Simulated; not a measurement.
# Structure: 1T-BiSCl monolayer

1T-BiSCl monolayer; a = 3.951 Å in the plane. This is the relaxed structure, by PBEsol with D3(BJ) dispersion.

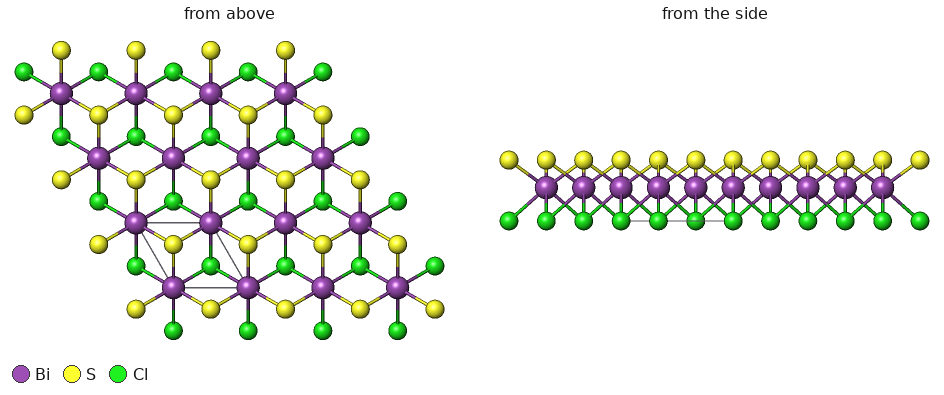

From bottom to top the planes hold Cl, Bi, S, and the layer measures 3.22 Å from the lowest to the highest nuclei. Each Bi has three S and three Cl neighbours, three at 2.70 Å and three at 2.89 Å, at the corners of a distorted octahedron. Seen from above, the upper and lower neighbours of Bi show at different places, turned by about 60°, which tells the octahedron from a prism.

Cost of the run (cell relaxation, PBEsol-D3(BJ), BiSCl, 3 atoms, k-mesh 12×12×1, cutoff 420 eV): 1.8 min of wall time on 2 threads of Arm Neoverse N1, shared host.
